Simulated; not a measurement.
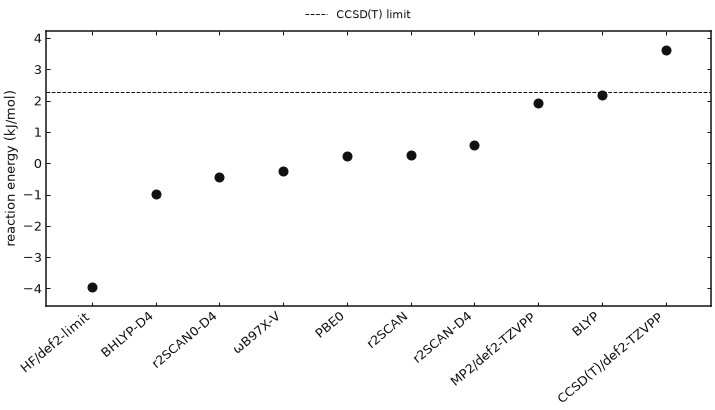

Electronic reaction energy of CH₇B₂N (BCBN) + BH₂Br (BBr) → BNH₃Br (NBBr) + CH₆B₂ (BCB) (SMILES in brackets) at several levels (functionals in def2-TZVPP unless a basis is named), isolated molecules at PBE0-D4 triple-zeta geometries, minima by their frequencies, no zero-point or thermal terms. The line is frozen-core CCSD(T) at the basis limit (MP2 extrapolated from triple and quadruple zeta, plus CCSD(T) less MP2 in a smaller set). No dispersion term is added to PBE0, r2SCAN and BLYP. The distance of MP2/def2-TZVPP and CCSD(T)/def2-TZVPP to the limit includes basis error.

### Which level comes closest to the line (CCSD(T) limit), and which misses most?

Closest BLYP (2.2 kJ/mol), against 2.3 kJ/mol; farthest HF/def2-limit (−3.9 kJ/mol).

### Give the values.

| level | kJ/mol | less CCSD(T) limit |
| --- | --- | --- |
| HF/def2-limit | −3.9 | −6.2 |
| BHLYP-D4 | −1.0 | −3.3 |
| r2SCAN0-D4 | −0.4 | −2.7 |
| ωB97X-V | −0.2 | −2.5 |
| PBE0 | 0.2 | −2.0 |
| r2SCAN | 0.3 | −2.0 |
| r2SCAN-D4 | 0.6 | −1.7 |
| MP2/def2-TZVPP | 1.9 | −0.4 |
| BLYP | 2.2 | −0.1 |
| CCSD(T)/def2-TZVPP | 3.6 | 1.3 |
| CCSD(T) limit | 2.3 | 0.0 |

Known limits of this run: no scalar relativity up to krypton; outer-core shells are correlated without core-valence functions, which makes the correlated values less sure; one conformer of each flexible molecule.
